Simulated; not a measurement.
Run report: SiH2Br2 (charge +1), geometry relaxation

- system: SiH2Br2, charge +1, multiplicity 2
- method: HF/3-21G, UHF

The geometry was optimised with HF/3-21G. Figures and captions count atoms from 1; the log counts them from 0 in places.

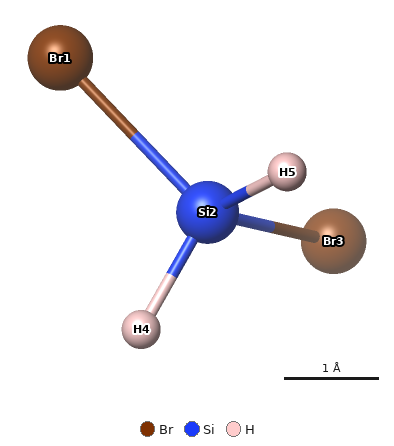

Fig. 1: The input geometry (ball-and-stick view, seen at a tilt; atoms are numbered from 1 in the order of the input).

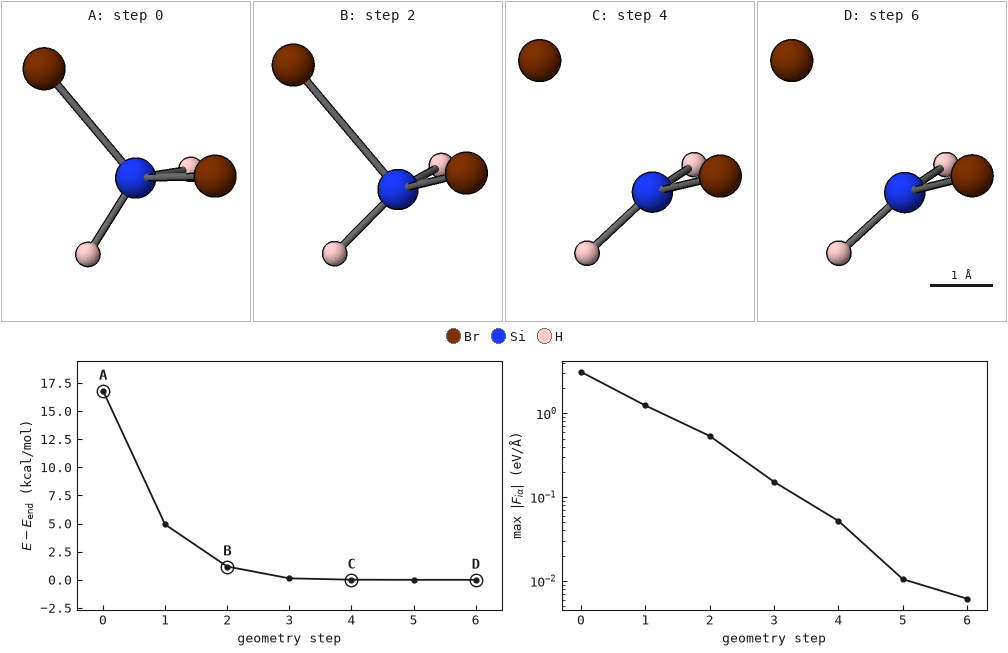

Fig. 2: Frames of the relaxation (ball-and-stick view, seen at a tilt) above the curves, on which the letters mark them (the first geometry is step 0 here and step 1 in the log).

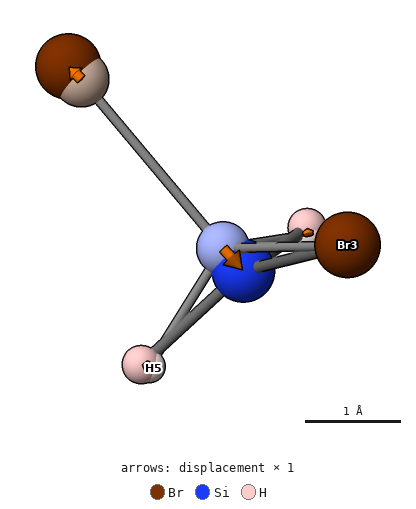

Fig. 3: Start (faint) and end (solid) with the displacements as orange arrows, at true length (ball-and-stick view, seen at a tilt). The two geometries are laid on each other by the best rigid fit. The energy falls by 16.8 kcal/mol in 6 geometry steps. The largest force component goes from 3.1 to 0.0061 eV/Å. The largest move after the best rigid fit is that of Si2, 0.32 Å. Largest moves by element: Si 0.32 Å, Br 0.19 Å, H 0.09 Å. Among the contacts that change: Br1–Si2 2.322 → 2.833 Å, Si2–Br3 2.322 → 2.239 Å, Si2–H4 1.468 → 1.459 Å. Among the angles that change: Br3–Si2–H4 108.0° → 117.0°, H4–Si2–H5 113.8° → 122.7°. (Atoms are counted from 1 in the order of the input.)

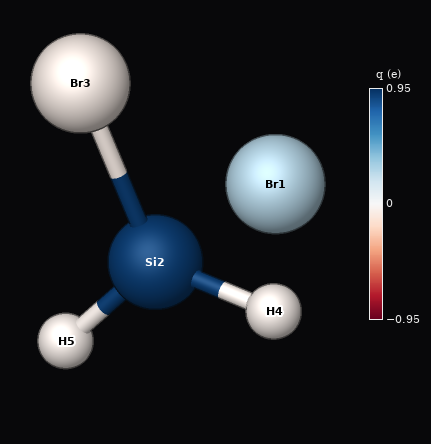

Fig. 4: Mulliken charges, as the colour of each atom (ball-and-stick view, seen at an oblique angle; atoms are numbered from 1 in the order of the input). By element: Br −0.07 to +0.26, Si +0.90 and H −0.05 e.

These pictures come from the run below.

## The input
```yaml
crystal:
  periodic: [false, false, false]
  atoms:
    - symbol: Br
      position_ang: [-1.736385, -1.314204, 0.391187]
    - symbol: Si
      position_ang: [0.186558, -0.054499, 0.064428]
    - symbol: Br
      position_ang: [-0.284830, 1.904636, -1.089227]
    - symbol: H
      position_ang: [1.116104, -0.847959, -0.749350]
    - symbol: H
      position_ang: [0.718543, 0.312017, 1.382962]
basis:
  gaussian:
    orbitals: 3-21G.json
total_charge: 1
magnetization:
  spin_polarized: true
  initial_magnetization: 1
hamiltonian:
  xc: hf
relax: {}
```

Command:
```bash
dft run molecule.yaml --threads 1 --pin off --max-ram 3480MiB --events-out events.jsonl --progress --plain --runs-dir runs
```

## What the program printed
```
The last accepted step is kept in runs//last_step.txt (removed where the run ends without a failure and the disk answers)
Functional definition: HF
  name "HF"
  exchange = exact_x
  correlation = 0
627 factors; integrals over basis functions are off by at most 2.8e-4 eV
mean field evaluation 1: about -147166.0542 eV, gradient 1.2e1 eV
mean field evaluation 2: about -147166.0576 eV, gradient 1.2e1 eV
mean field evaluation 4: about -147167.7173 eV, gradient 1.3e0 eV
mean field evaluation 8: about -147167.7918 eV, gradient 4.6e-2 eV
mean field evaluation 16: about -147167.7919 eV, gradient 1.5e-4 eV
mean field evaluation 32: about -147168.6138 eV, gradient 1.2e-8 eV
mean field evaluation 64: about -147168.4237 eV, gradient 3.7e0 eV
mean field evaluation 96: about -147167.7581 eV, gradient 1.1e0 eV
mean field evaluation 128: about -147168.5411 eV, gradient 1.5e0 eV
mean field evaluation 160: about -147167.4147 eV, gradient 6.3e0 eV
mean field -147168.61947217 eV, -5408.3470111291 hartree, gradient 2.3e-6 eV, S^2 0.756342; 8 other end points of the search recorded, 0 dependent functions left out
the calculation of the forces begins
reference -147168.61947217 eV, -5408.3470111291 hartree; 43, 42 occupied and 20, 21 virtual orbitals, 627 factors
WARN: the results are in doubt because the forces break the atoms' symmetry
relax step   1: F+E_penalty+E_count = -147168.61947217 eV  Δ(F+E_penalty+E_count) = +0.000e0 eV  max|allowed force component| = 3.128e0 eV/Å  Δτ_max = 0.0000 Å  (432 SCF iters, accepted)
these checks for a lower state are left out or cut short: starts, cluster_reference, orbital_swaps, neighbouring_geometries, increment
627 factors; integrals over basis functions are off by at most 2.8e-4 eV
mean field evaluation 192: about -147169.1351 eV, gradient 6.1e-3 eV
mean field -147169.13514804 eV, -5408.3659618678 hartree, gradient 5.5e-9 eV, S^2 0.752795; 2 other end points of the search recorded, 0 dependent functions left out
the calculation of the forces begins
reference -147169.13514804 eV, -5408.3659618678 hartree; 43, 42 occupied and 20, 21 virtual orbitals, 627 factors
relax step   2: F+E_penalty+E_count = -147169.13514804 eV  Δ(F+E_penalty+E_count) = -5.157e-1 eV  max|allowed force component| = 1.241e0 eV/Å  Δτ_max = 0.1997 Å  (150 SCF iters, accepted)
these checks for a lower state are left out or cut short: starts, cluster_reference, orbital_swaps, neighbouring_geometries, increment
627 factors; integrals over basis functions are off by at most 2.7e-4 eV
mean field -147169.29715937 eV, -5408.3719156744 hartree, gradient 8.0e-6 eV, S^2 0.753050; 0 other end points of the search recorded, 0 dependent functions left out
the calculation of the forces begins
reference -147169.29715937 eV, -5408.3719156744 hartree; 43, 42 occupied and 20, 21 virtual orbitals, 627 factors
relax step   3: F+E_penalty+E_count = -147169.29715937 eV  Δ(F+E_penalty+E_count) = -1.620e-1 eV  max|allowed force component| = 5.370e-1 eV/Å  Δτ_max = 0.0974 Å  (42 SCF iters, accepted)
these checks for a lower state are left out or cut short: starts, cluster_reference, orbital_swaps, neighbouring_geometries, increment
627 factors; integrals over basis functions are off by at most 2.7e-4 eV
mean field evaluation 224: about -147169.3428 eV, gradient 4.3e-6 eV
mean field -147169.34279488 eV, -5408.3735927484 hartree, gradient 4.3e-6 eV, S^2 0.753131; 0 other end points of the search recorded, 0 dependent functions left out
the calculation of the forces begins
reference -147169.34279488 eV, -5408.3735927484 hartree; 43, 42 occupied and 20, 21 virtual orbitals, 627 factors
relax step   4: F+E_penalty+E_count = -147169.34279488 eV  Δ(F+E_penalty+E_count) = -4.564e-2 eV  max|allowed force component| = 1.522e-1 eV/Å  Δτ_max = 0.0818 Å  (37 SCF iters, accepted)
these checks for a lower state are left out or cut short: starts, cluster_reference, orbital_swaps, neighbouring_geometries, increment
627 factors; integrals over basis functions are off by at most 2.7e-4 eV
mean field -147169.34800844 eV, -5408.3737843431 hartree, gradient 7.5e-6 eV, S^2 0.753245; 0 other end points of the search recorded, 0 dependent functions left out
the calculation of the forces begins
reference -147169.34800844 eV, -5408.3737843431 hartree; 43, 42 occupied and 20, 21 virtual orbitals, 627 factors
relax step   5: F+E_penalty+E_count = -147169.34800844 eV  Δ(F+E_penalty+E_count) = -5.214e-3 eV  max|allowed force component| = 5.201e-2 eV/Å  Δτ_max = 0.0487 Å  (36 SCF iters, accepted)
these checks for a lower state are left out or cut short: starts, cluster_reference, orbital_swaps, neighbouring_geometries, increment
627 factors; integrals over basis functions are off by at most 2.7e-4 eV
mean field -147169.34850067 eV, -5408.3738024324 hartree, gradient 7.7e-6 eV, S^2 0.753225; 0 other end points of the search recorded, 0 dependent functions left out
the calculation of the forces begins
reference -147169.34850067 eV, -5408.3738024324 hartree; 43, 42 occupied and 20, 21 virtual orbitals, 627 factors
relax step   6: F+E_penalty+E_count = -147169.34850067 eV  Δ(F+E_penalty+E_count) = -4.922e-4 eV  max|allowed force component| = 1.050e-2 eV/Å  Δτ_max = 0.0086 Å  (36 SCF iters, accepted)
these checks for a lower state are left out or cut short: starts, cluster_reference, orbital_swaps, neighbouring_geometries, increment
627 factors; integrals over basis functions are off by at most 2.7e-4 eV
mean field -147169.34851381 eV, -5408.3738029153 hartree, gradient 8.0e-6 eV, S^2 0.753221; 0 other end points of the search recorded, 0 dependent functions left out
the calculation of the forces begins
reference -147169.34851381 eV, -5408.3738029153 hartree; 43, 42 occupied and 20, 21 virtual orbitals, 627 factors
relax step   7: F+E_penalty+E_count = -147169.34851381 eV  Δ(F+E_penalty+E_count) = -1.314e-5 eV  max|allowed force component| = 6.131e-3 eV/Å  Δτ_max = 0.0025 Å  (39 SCF iters, accepted)
627 factors; integrals over basis functions are off by at most 2.7e-4 eV
mean field evaluation 256: about -147166.1072 eV, gradient 1.3e1 eV
mean field evaluation 288: about -147168.1822 eV, gradient 5.1e0 eV
mean field evaluation 320: about -147168.3848 eV, gradient 1.1e0 eV
mean field evaluation 352: about -147168.4536 eV, gradient 7.7e-1 eV
mean field evaluation 384: about -147169.3485 eV, gradient 1.4e-3 eV
mean field -147169.34851381 eV, -5408.3738029153 hartree, gradient 8.0e-6 eV, S^2 0.753221; 6 other end points of the search recorded, 0 dependent functions left out
the calculation of the forces begins
reference -147169.34851381 eV, -5408.3738029153 hartree; 43, 42 occupied and 20, 21 virtual orbitals, 627 factors
Total energy: -147169.34851381 eV, -5408.3738029153 hartree
Atom 0 at    -1.874147    -1.443825     0.436016 Å, force    -0.001053    -0.000285    -0.000041 eV/Å
Atom 1 at     0.437927     0.135682     0.007837 Å, force     0.000576    -0.005292     0.002986 eV/Å
Atom 2 at    -0.297857     1.932917    -1.107041 Å, force    -0.002467     0.006131    -0.003795 eV/Å
Atom 3 at     1.073899    -0.915970    -0.777926 Å, force     0.001567    -0.000554    -0.000084 eV/Å
Atom 4 at     0.660168     0.291187     1.441115 Å, force     0.001377    -0.000000     0.000934 eV/Å
Dipole moment:     0.680716    -0.514105     0.406589 e Å
```

## Trajectory as extended XYZ (Å, eV, eV/Å), 7 frames, from step=1 to step=7
```
5
Properties=species:S:1:pos:R:3:forces:R:3 step=1 energy=-147168.61947
Br   -1.7364   -1.3142    0.3912   -1.8694  -1.1314   0.2670
Si    0.1866   -0.0545    0.0644    3.1281   2.2372  -0.6338
Br   -0.2848    1.9046   -1.0892   -0.3454  -0.4205   0.1643
H     1.1161   -0.8480   -0.7493   -0.4470  -0.3707   0.0496
H     0.7185    0.3120    1.3830   -0.4663  -0.3146   0.1529
5
Properties=species:S:1:pos:R:3:forces:R:3 step=2 energy=-147169.13515
Br   -1.7392   -1.2816    0.3729   -0.9846  -0.7287   0.2128
Si    0.3446    0.0627    0.0301    1.2409   0.7859  -0.1962
Br   -0.3886    1.9204   -1.1172    0.2779  -0.4480   0.2955
H     1.0986   -0.9547   -0.7531   -0.3355   0.3952   0.2111
H     0.6846    0.2532    1.4673   -0.1986  -0.0043  -0.5233
5
Properties=species:S:1:pos:R:3:forces:R:3 step=3 energy=-147169.29716
Br   -1.8045   -1.3495    0.3977   -0.4007  -0.3190   0.0988
Si    0.3852    0.0944    0.0204    0.5370   0.3296  -0.0792
Br   -0.3484    1.9146   -1.1065    0.1020  -0.1397   0.0950
H     1.0898   -0.9308   -0.7606   -0.1401   0.1256   0.0550
H     0.6778    0.2712    1.4489   -0.0982   0.0035  -0.1696
5
Properties=species:S:1:pos:R:3:forces:R:3 step=4 energy=-147169.34280
Br   -1.8315   -1.4192    0.4306   -0.1522  -0.0921   0.0217
Si    0.4260    0.1310    0.0082    0.0715   0.0136   0.0059
Br   -0.3039    1.9345   -1.1090    0.0280  -0.0181   0.0151
H     1.0615   -0.9263   -0.7737    0.0221   0.0607   0.0014
H     0.6480    0.2801    1.4440    0.0306   0.0359  -0.0441
5
Properties=species:S:1:pos:R:3:forces:R:3 step=5 energy=-147169.34801
Br   -1.8723   -1.4452    0.4371   -0.0068  -0.0024   0.0001
Si    0.4297    0.1306    0.0090    0.0520   0.0448  -0.0147
Br   -0.2927    1.9331   -1.1062   -0.0235   0.0079  -0.0087
H     1.0745   -0.9128   -0.7794   -0.0091  -0.0304   0.0019
H     0.6608    0.2942    1.4394   -0.0127  -0.0198   0.0214
5
Properties=species:S:1:pos:R:3:forces:R:3 step=6 energy=-147169.34850
Br   -1.8731   -1.4452    0.4370   -0.0025   0.0013  -0.0012
Si    0.4368    0.1355    0.0077    0.0000   0.0105  -0.0057
Br   -0.2963    1.9348   -1.1078    0.0000  -0.0096   0.0052
H     1.0731   -0.9159   -0.7777    0.0020  -0.0033  -0.0031
H     0.6595    0.2909    1.4408    0.0005   0.0010   0.0048
5
Properties=species:S:1:pos:R:3:forces:R:3 step=7 energy=-147169.34851
Br   -1.8741   -1.4438    0.4360   -0.0011  -0.0003   0.0000
Si    0.4379    0.1357    0.0078    0.0006  -0.0053   0.0030
Br   -0.2979    1.9329   -1.1070   -0.0025   0.0061  -0.0038
H     1.0739   -0.9160   -0.7779    0.0016  -0.0006  -0.0001
H     0.6602    0.2912    1.4411    0.0014   0.0000   0.0009
```

## Results in brief

| quantity | value |
| --- | --- |
| outcome | converged |
| total energy | −5408.373803 hartree |
| basis functions | 63 |
| largest force | 0.008 eV/Å |
| ⟨S²⟩ | 0.753 |
| SCF solution under orbital rotations | stable |
| hardware | 1 thread of Arm Neoverse V1, 24 GiB of memory available, shared host |
| wall time | 44 s |
| peak memory | 0.19 GiB |
